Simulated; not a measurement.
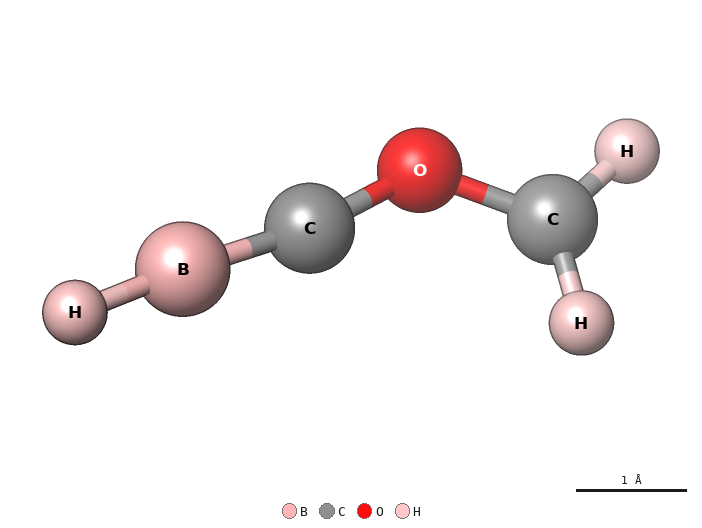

Distant atoms are faded towards the background colour. Computed geometry: PBE-D4/def2-SVP optimisation. No frequency run is at hand to confirm it as a minimum. Masses are those of the most abundant isotopes; constants are for the rigid equilibrium geometry.

### Classify the rotor and give the rotational constants (GHz).

An asymmetric top (Cs): A = 77.3, B = 4.74, C = 4.46 GHz. Ray's parameter κ is −0.99, close to the prolate limit.

Timing: a run of the calculation behind this (7 atoms in its input) took 30 s (wall time) on 2 threads of Intel Xeon at 2.5 GHz. The host was shared with other jobs. The program was a development build.
